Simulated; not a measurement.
# Calculations on BH$_{2}$SCl$_{2}$F

### Relaxation

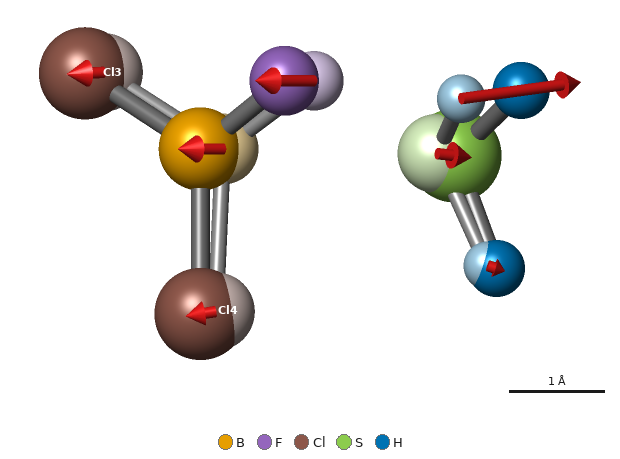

This is a relaxation of BH₂SCl₂F. The starting structure is drawn faded, the final one solid; red arrows show the displacements, magnified 2 times. The two geometries are superimposed by the best rigid fit.

Style: ball-and-stick. Shown at a tilt.

The run was meant to prepare an end point of a later path (reaction) calculation, from a guessed geometry; whether the relaxed structure still is that end point isn't judged here.

These are results of RHF/def2-SVP, not measurements.

Input
```yaml
crystal:
  periodic: [false, false, false]
  atoms:
    - { symbol: B, position_ang: [0.052615, 0.307255, -0.112207] }
    - { symbol: F, position_ang: [-0.049039, 0.327499, 1.196074] }
    - { symbol: Cl, position_ang: [1.621341, 0.545068, -0.845901] }
    - { symbol: Cl, position_ang: [-1.414301, 0.234699, -1.067862] }
    - { symbol: S, position_ang: [0.276472, -2.676291, 0.691773] }
    - { symbol: H, position_ang: [-0.996962, -3.014285, 0.476464] }
    - { symbol: H, position_ang: [-0.017626, -1.753445, 1.65886] }
basis:
  gaussian: { orbitals: def2-SVP }
hamiltonian:
  xc: hf
relax:
  f_tol: 0.03
  max_steps: 50
```

Launched with:
```bash
dft run input.yaml --threads 1 --pin off --max-ram 2048MiB --backend cpu --events-out ev --progress --plain --runs-dir out
```

**Atoms of which element are displaced furthest, and by how much?**

Hydrogen: up to 0.76 Å, against 0.39 Å for fluorine.

**Describe the change and its energy.**

The atom that moves furthest after the best rigid fit is H7 (0.76 Å). By element the largest moves are H 0.76 Å, F 0.39 Å, B 0.29 Å, Cl 0.22 Å, S 0.21 Å. Some distances before and after: S5–H7 1.369 → 1.335 Å, B1–F2 1.312 → 1.300 Å. Over 13 accepted moves (15 points after the start) the energy falls by 0.174 eV. Largest force component: 1 eV/Å at the start, 0.02 eV/Å at the end. The line search rejected the trial steps at points 5, 9 of the run, counted from 0. The forces were under the threshold at step 12 (counted from 0), but the run went on from there. Cost: 44 s on 1 thread of Arm Neoverse V1 (shared host), peak memory 0.18 GiB.

Limits of the set-up: Hartree-Fock leaves out electron correlation.

### Relaxation

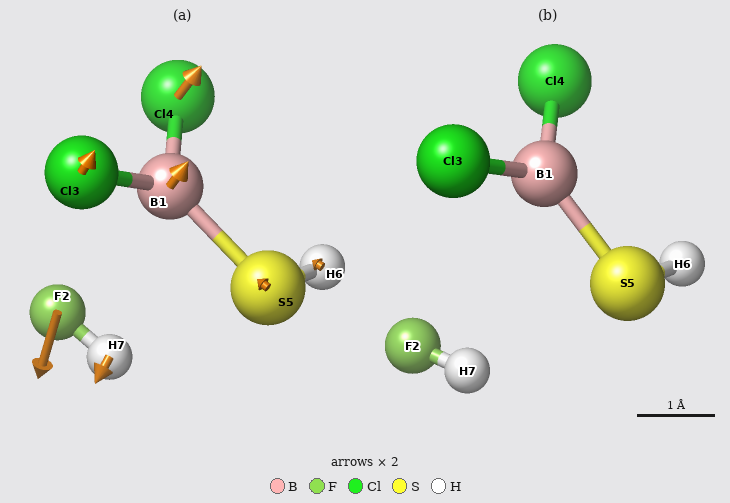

The structure of BH2SCl2F before (left) and after (right) a relaxation, at one scale. The orange arrows give the displacements, magnified 2 times.

Style: ball-and-stick. Shown at a tilt.

The run was meant to prepare an end point of a later path (reaction) calculation, from a guessed geometry; whether the relaxed structure still is that end point isn't judged here.

Level of theory: RHF/def2-SVP. (no spin polarisation; force threshold 0.03 eV/Å; at most 50 steps)

**What changed between the two?**

The largest move after the best rigid fit is that of F2, 0.54 Å. Largest moves by element: F 0.54 Å, Cl 0.29 Å, B 0.23 Å, H 0.21 Å, S 0.10 Å. Among the contacts that change: B1–S5 1.864 → 1.813 Å, F2–H7 0.910 → 0.904 Å. After 9 accepted moves (11 points after the start) the energy has fallen by 2.89 kcal/mol. Largest force component: 0.91 eV/Å at the start, 0.02 eV/Å at the end. The line search rejected the trial steps at points 2, 10 of the run, counted from 0. Cost: 33 s on 1 thread of Arm Neoverse V1, with other jobs on the host, peak memory 0.18 GiB.

Limits of the set-up: the start holds two separate molecules, 2.5 Å apart at their closest, whose relative position is a soft coordinate and is computed without a dispersion correction; Hartree-Fock leaves out electron correlation.

### Path

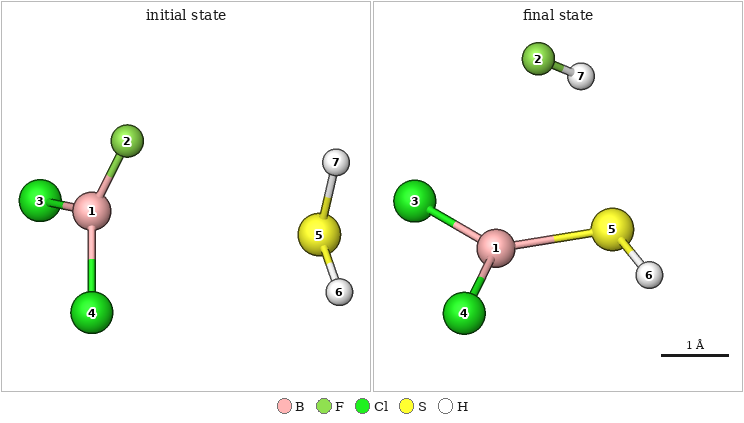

The two relaxed end points of a path for BH$_{2}$SCl$_{2}$F, made up at the start of BCl₂F and H$_{2}$S. Style: ball-and-stick. Shown at a tilt.

Theory: RHF/def2-SVP.

Set-up: 5 movable images; climbing image; force threshold 0.03 eV/Å; iteration limit 60.

Start:
```xyz
7

B     0.0579    0.5746   -0.2212
F    -0.0592    0.6973    1.0676
Cl    1.6361    0.7360   -0.9554
Cl   -1.3867    0.3424   -1.1846
S     0.2452   -2.8679    0.7680
H    -1.0467   -3.0865    0.5149
H     0.0258   -2.4254    2.0081
```

End:
```xyz
7

B     0.0865   -0.6023   -0.6935
F    -0.0986   -0.0484    2.5139
Cl    1.5468    0.3495   -0.8750
Cl   -1.4614    0.0395   -1.2072
S     0.2527   -2.2681    0.0013
H    -1.0348   -2.6200   -0.0397
H     0.1813   -0.8798    2.2975
```

Predict the minimum-energy path and its barrier.

The energy climbs by 221.0 kJ/mol to image 4 and then falls by 128.8 kJ/mol, so the end point sits at +92.2 kJ/mol. Breaking: B1–F2 (1.30 → 1.56 at the top → 3.26 Å), S5–H7 (1.33 → 1.64 at the top → 2.68 Å). Forming: B1–S5 (3.59 → 2.00 at the top → 1.81 Å), F2–H7 (3.26 → 1.15 at the top → 0.90 Å). The band is converged. At the top, the vibrational analysis gives one imaginary mode (1625i cm⁻¹), as a transition state must have.

Energies of the converged images:

```json
{"image": "0", "path (Å)": "0.00", "E (kJ/mol)": "0.0"}
{"image": "1", "path (Å)": "0.57", "E (kJ/mol)": "2.3"}
{"image": "2", "path (Å)": "1.13", "E (kJ/mol)": "19.3"}
{"image": "3", "path (Å)": "1.70", "E (kJ/mol)": "84.5"}
{"image": "4", "path (Å)": "2.27", "E (kJ/mol)": "221.0"}
{"image": "5", "path (Å)": "3.11", "E (kJ/mol)": "110.4"}
{"image": "6", "path (Å)": "3.96", "E (kJ/mol)": "92.2"}
```

The geometry at the top of the path:

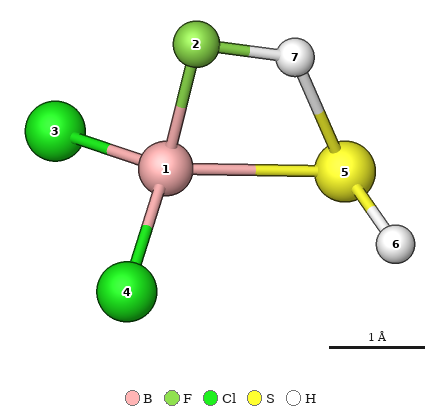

Limits of the set-up: the start holds two separate molecules, 3.3 Å apart at their closest, whose relative position is a soft coordinate and is computed without a dispersion correction; Hartree-Fock leaves out electron correlation.

The run took 3.6 min on 1 thread of Arm Neoverse V1, with other jobs on the host, peak memory 0.18 GiB.
